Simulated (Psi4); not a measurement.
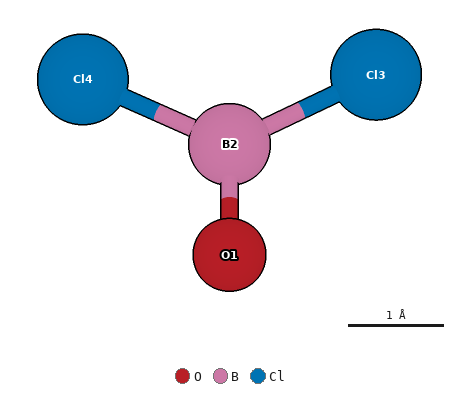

The input geometry (ball-and-stick view, seen at a tilt; atoms are numbered from 1 in the order of the input).

# BCl2O: energy and gradient calculation

BCl2O, multiplicity 2, computed with HF/6-311G**, UHF (Psi4 1.11).

The geometry comes from this level: PBE0-D4/def2-TZVP.

## Input (calc.in)
```
memory 1600 MB

molecule mol {
  0 2
  O
  B 1 1.327637
  Cl 2 1.744041 1 117.69628
  Cl 2 1.74405 1 117.69969 3 179.99788
  units angstrom
  symmetry c1
  no_reorient
  no_com
}

set {
  reference uhf
  puream true
  e_convergence 1e-09
  d_convergence 1e-08
  scf_type pk
  maxiter 200
}

gradient('scf/6-311G**')
print_variables()
```

Command:
```bash
psi4 calc.in calc.out -n 1
```

## The program's output
```
Psi4 1.11 release

gradient() will perform analytic gradient computation.

   => Loading Basis Set <=

    Name: 6-311G**
    Role: ORBITAL
    Keyword: BASIS

         ---------------------------------------------------------
                                   SCF
                              UHF Reference
                        1 Threads,   1525 MiB Core
         ---------------------------------------------------------

  ==> Geometry <==

    Molecular point group: c1
    Full point group: C1

    Geometry (in Angstrom), charge = 0, multiplicity = 2:

       Center              X                  Y                   Z               Mass
    ------------   -----------------  -----------------  -----------------  -----------------
         O           -0.000020610073     0.000014529379    -1.693419463923    15.994914619570
         B           -0.000020610073     0.000014529379    -0.365782463923    11.009305360000
         CL          -0.000020610073    -1.544200887763     0.444820863940    34.968852682000
         CL           0.000036525921     1.544189667648     0.444916951143    34.968852682000

  Running in c1 symmetry.

  Rotational constants: A =      0.27553  B =      0.10108  C =      0.07395 [cm^-1]
  Rotational constants: A =   8260.20324  B =   3030.40992  C =   2217.04539 [MHz]
  Nuclear repulsion =  171.614502934072817

  Charge       = 0
  Multiplicity = 2
  Electrons    = 47
  Nalpha       = 24
  Nbeta        = 23

  ==> Algorithm <==

  SCF Algorithm Type is PK.
  DIIS enabled.
  MOM disabled.
  Fractional occupation disabled.
  Guess Type is SAD.
  Energy threshold   = 1.00e-09
  Density threshold  = 1.00e-08
  Integral threshold = 1.00e-12

  ==> Primary Basis <==

  Basis Set: 6-311G**
    Blend: 6-311G**
    Number of shells: 40
    Number of basis functions: 88
    Number of Cartesian functions: 92
    Spherical Harmonics?: true
    Max angular momentum: 2

  ==> Integral Setup <==

  Using in-core PK algorithm.
   Calculation information:
      Number of atoms:                   4
      Number of AO shells:              40
      Number of primitives:             82
      Number of atomic orbitals:        92
      Number of basis functions:        88

      Integral cutoff                 1.00e-12
      Number of threads:                 1

  Performing in-core PK
  Using 15338972 doubles for integral storage.
  We computed 259726 shell quartets total.
  Whereas there are 336610 unique shell quartets.

  ==> DiskJK: Disk-Based J/K Matrices <==

    J tasked:                  Yes
    K tasked:                  Yes
    wK tasked:                  No
    Memory [MiB]:             1144
    Schwarz Cutoff:          1E-12

  Minimum eigenvalue in the overlap matrix is 1.4369022287E-02.
  Reciprocal condition number of the overlap matrix is 3.3339469981E-03.
    Using symmetric orthogonalization.

  ==> Pre-Iterations <==

  SCF Guess: Superposition of Atomic Densities via on-the-fly atomic UHF (no occupation information).

   -------------------------
    Irrep   Nso     Nmo
   -------------------------
     A         88      88
   -------------------------
    Total      88      88
   -------------------------

  ==> Iterations <==

                        Total Energy        Delta E     RMS |[F,P]|

   @UHF iter SAD: -1017.98472589921857   -1.01798e+03   0.00000e+00
   @UHF iter   1: -1018.38876565029966   -4.04040e-01   6.63032e-03 DIIS/ADIIS
   @UHF iter   2: -1018.39849968845033   -9.73404e-03   8.42492e-03 DIIS/ADIIS
   @UHF iter   3: -1018.61173650546050   -2.13237e-01   1.71444e-03 DIIS/ADIIS
   @UHF iter   4: -1018.65092297992010   -3.91865e-02   1.16908e-03 DIIS/ADIIS
   @UHF iter   5: -1018.67521693154197   -2.42940e-02   3.68860e-04 DIIS/ADIIS
   @UHF iter   6: -1018.67590873960933   -6.91808e-04   2.44500e-04 DIIS/ADIIS
   @UHF iter   7: -1018.67642080638143   -5.12067e-04   1.07259e-04 DIIS/ADIIS
   @UHF iter   8: -1018.67651742792077   -9.66215e-05   2.12081e-05 DIIS
   @UHF iter   9: -1018.67652294058746   -5.51267e-06   1.08485e-05 DIIS
   @UHF iter  10: -1018.67652410109122   -1.16050e-06   5.34456e-06 DIIS
   @UHF iter  11: -1018.67652440016980   -2.99079e-07   2.93610e-06 DIIS
   @UHF iter  12: -1018.67652448752517   -8.73554e-08   6.13410e-07 DIIS
   @UHF iter  13: -1018.67652449221032   -4.68515e-09   1.90903e-07 DIIS
   @UHF iter  14: -1018.67652449276932   -5.58998e-10   4.83685e-08 DIIS
   @UHF iter  15: -1018.67652449280092   -3.16049e-11   1.19740e-08 DIIS
   @UHF iter  16: -1018.67652449280331   -2.38742e-12   3.00673e-09 DIIS
  Energy and wave function converged.

  ==> Post-Iterations <==

   @Spin Contamination Metric:   9.164734556E-03
   @S^2 Expected:                7.500000000E-01
   @S^2 Observed:                7.591647346E-01
   @S   Expected:                5.000000000E-01
   @S   Observed:                5.000000000E-01

    Orbital Energies [Eh]
    ---------------------

    Alpha Occupied:

       1A   -104.865442     2A   -104.865440     3A    -20.681825
       4A    -10.593590     5A    -10.593570     6A     -8.062410
       7A     -8.062408     8A     -8.059133     9A     -8.059131
      10A     -8.059006    11A     -8.059004    12A     -7.755881
      13A     -1.462970    14A     -1.161569    15A     -1.132082
      16A     -0.753944    17A     -0.745107    18A     -0.653692
      19A     -0.645640    20A     -0.568675    21A     -0.517799
      22A     -0.513430    23A     -0.491870    24A     -0.479799

    Alpha Virtual:

      25A      0.122413    26A      0.173423    27A      0.246282
      28A      0.266826    29A      0.343678    30A      0.351640
      31A      0.367958    32A      0.394223    33A      0.431223
      34A      0.434301    35A      0.442295    36A      0.471188
      37A      0.511389    38A      0.641356    39A      0.770063
      40A      0.835733    41A      0.924024    42A      0.930983
      43A      1.031071    44A      1.031382    45A      1.051542
      46A      1.062226    47A      1.112319    48A      1.112662
      49A      1.137562    50A      1.141296    51A      1.198239
      52A      1.288911    53A      1.355903    54A      1.402942
      55A      1.492900    56A      1.503696    57A      1.590041
      58A      1.695034    59A      1.846559    60A      2.003817
      61A      2.467363    62A      2.474548    63A      2.487238
      64A      2.503832    65A      2.504115    66A      2.577704
      67A      2.722338    68A      2.773216    69A      3.080501
      70A      3.147222    71A      3.417778    72A      3.473110
      73A      3.741067    74A      5.291766    75A      5.300929
      76A      5.680454    77A     10.326602    78A     10.419875
      79A     15.149743    80A     26.290933    81A     26.303544
      82A     26.317204    83A     26.352026    84A     26.754710
      85A     26.846914    86A     51.399710    87A    219.174413
      88A    219.272667

    Beta Occupied:

       1A   -104.864762     2A   -104.864761     3A    -20.641220
       4A    -10.592855     5A    -10.592837     6A     -8.060316
       7A     -8.060314     8A     -8.058737     9A     -8.058735
      10A     -8.057950    11A     -8.057948    12A     -7.758774
      13A     -1.315430    14A     -1.150454    15A     -1.125378
      16A     -0.719122    17A     -0.639702    18A     -0.605720
      19A     -0.603003    20A     -0.503163    21A     -0.502348
      22A     -0.491359    23A     -0.480957

    Beta Virtual:

      24A      0.032148    25A      0.125224    26A      0.175298
      27A      0.271219    28A      0.273485    29A      0.347765
      30A      0.353342    31A      0.366909    32A      0.396940
      33A      0.431767    34A      0.435096    35A      0.444412
      36A      0.468837    37A      0.555018    38A      0.651714
      39A      0.769869    40A      0.850021    41A      0.934359
      42A      0.951861    43A      1.032180    44A      1.058644
      45A      1.064944    46A      1.069331    47A      1.113476
      48A      1.117269    49A      1.141109    50A      1.146010
      51A      1.285138    52A      1.300735    53A      1.357501
      54A      1.411360    55A      1.495589    56A      1.530726
      57A      1.599023    58A      1.710711    59A      1.857987
      60A      2.001368    61A      2.472499    62A      2.476318
      63A      2.487437    64A      2.505130    65A      2.511749
      66A      2.583788    67A      2.731737    68A      2.774899
      69A      3.204067    70A      3.251391    71A      3.439082
      72A      3.573102    73A      3.790308    74A      5.320427
      75A      5.435615    76A      5.703667    77A     10.327678
      78A     10.420902    79A     15.147656    80A     26.291186
      81A     26.303811    82A     26.317709    83A     26.352782
      84A     26.755908    85A     26.847823    86A     51.423148
      87A    219.174803    88A    219.273056

    Final Occupation by Irrep:
              A
    DOCC [    23 ]
    SOCC [     1 ]
    NA   [    24 ]
    NB   [    23 ]

  @UHF Final Energy: -1018.67652449280331

   => Energetics <=

    Nuclear Repulsion Energy =            171.6145029340728172
    One-Electron Energy =               -1747.9327914980985952
    Two-Electron Energy =                 557.6417640712224966
    Total Energy =                      -1018.6765244928033098

  UHF NO Occupations:
  HONO-2 :   22  A 1.9985014
  HONO-1 :   23  A 1.9982600
  HONO-0 :   24  A 1.0000000
  LUNO+0 :   25  A 0.0017400
  LUNO+1 :   26  A 0.0014986
  LUNO+2 :   27  A 0.0008831
  LUNO+3 :   28  A 0.0003114

Computation Completed

Properties will be evaluated at   0.000000,   0.000000,   0.000000 [a0]

Properties computed using the SCF density matrix

 Multipole Moments:

 ------------------------------------------------------------------------------------
     Multipole            Electronic (a.u.)      Nuclear  (a.u.)        Total (a.u.)
 ------------------------------------------------------------------------------------

 L = 1.  Multiply by 2.5417464519 to convert [e a0] to [Debye]
 Dipole X            :         -0.0000248            0.0000050           -0.0000198
 Dipole Y            :          0.0000228           -0.0000035            0.0000193
 Dipole Z            :          0.5130940           -0.4738019            0.0392921
 Magnitude           :                                                    0.0392921

 ------------------------------------------------------------------------------------

	total time  =          2 seconds =       0.03 minutes

         ------------------------------------------------------------
                                   SCF GRAD
         ------------------------------------------------------------

  ==> Geometry <==

    Molecular point group: c1
    Full point group: C1

    Geometry (in Angstrom), charge = 0, multiplicity = 2:

       Center              X                  Y                   Z               Mass
    ------------   -----------------  -----------------  -----------------  -----------------
         O           -0.000020610073     0.000014529379    -1.693419463923    15.994914619570
         B           -0.000020610073     0.000014529379    -0.365782463923    11.009305360000
         CL          -0.000020610073    -1.544200887763     0.444820863940    34.968852682000
         CL           0.000036525921     1.544189667648     0.444916951143    34.968852682000

  Nuclear repulsion =  171.614502934072817

  ==> Basis Set <==

  Basis Set: 6-311G**
    Blend: 6-311G**
    Number of shells: 40
    Number of basis functions: 88
    Number of Cartesian functions: 92
    Spherical Harmonics?: true
    Max angular momentum: 2

  ==> DirectJKGrad: Integral-Direct SCF Gradients <==

    Gradient:                    1
    J tasked:                  Yes
    K tasked:                  Yes
    wK tasked:                  No
    Integrals threads:           1
    Schwarz Cutoff:          1E-12

  -Total Gradient:
     Atom            X                  Y                   Z
    ------   -----------------  -----------------  -----------------
       1        0.000001323657    -0.000003787510     0.008435670718
       2       -0.000003289340    -0.000001571370    -0.002694199765
       3        0.000001030738     0.002595101222    -0.002873662737
       4        0.000000934946    -0.002589742331    -0.002867808219

	total time  =          1 seconds =       0.02 minutes

  Variable Map:
  ----------------------------------------------------------------------------
  "CURRENT ENERGY"           =>   -1018.676524492803
  "CURRENT REFERENCE ENERGY" =>   -1018.676524492803
  "DD SOLVATION ENERGY"      =>       0.000000000000
  "HF KINETIC ENERGY"        =>    1018.817912965708
  "HF POTENTIAL ENERGY"      =>   -2037.494437458511
  "HF TOTAL ENERGY"          =>   -1018.676524492803
  "HF VIRIAL RATIO"          =>       1.999861223020
  "NUCLEAR REPULSION ENERGY" =>     171.614502934073
  "ONE-ELECTRON ENERGY"      =>   -1747.932791498099
  "PCM POLARIZATION ENERGY"  =>       0.000000000000
  "PE ENERGY"                =>       0.000000000000
  "SCF ITERATION ENERGY"     =>   -1018.676524492803
  "SCF ITERATIONS"           =>      16.000000000000
  "SCF TOTAL ENERGY"         =>   -1018.676524492803
  "TWO-ELECTRON ENERGY"      =>     557.641764071222

  Array Variable Map:
  ----------------------------------------------------------------------------
  "CURRENT DIPOLE"           =>      -0.000019830150 ... 0.039292060774 1 by 3
  "CURRENT GRADIENT"         =>       0.000001323657 ... -0.002867808219 4 by 3
  "HF TOTAL GRADIENT"        =>       0.000001323657 ... -0.002867808219 4 by 3
  "SCF DIPOLE"               =>      -0.000019830150 ... 0.039292060774 1 by 3
  "SCF TOTAL ENERGIES"       =>   -1017.984725899219 ... -1018.676524492803 1 by 17
  "SCF TOTAL GRADIENT"       =>       0.000001323657 ... -0.002867808219 4 by 3

    Psi4 run time: 0:00:02.74
```

## Key numbers

| quantity | value |
| --- | --- |
| outcome | converged |
| total energy | −1018.676524 hartree |
| basis functions | 88 |
| largest force | 0.434 eV/Å |
| ⟨S²⟩ | 0.759 |
| dipole moment | 0.10 D |
| hardware | 1 thread of INTEL XEON PLATINUM @ 2.30GHz (Emerald Rapids), 24 GiB of memory available, shared host |
| wall time | 3.6 s |
| peak memory | 0.3 GiB |
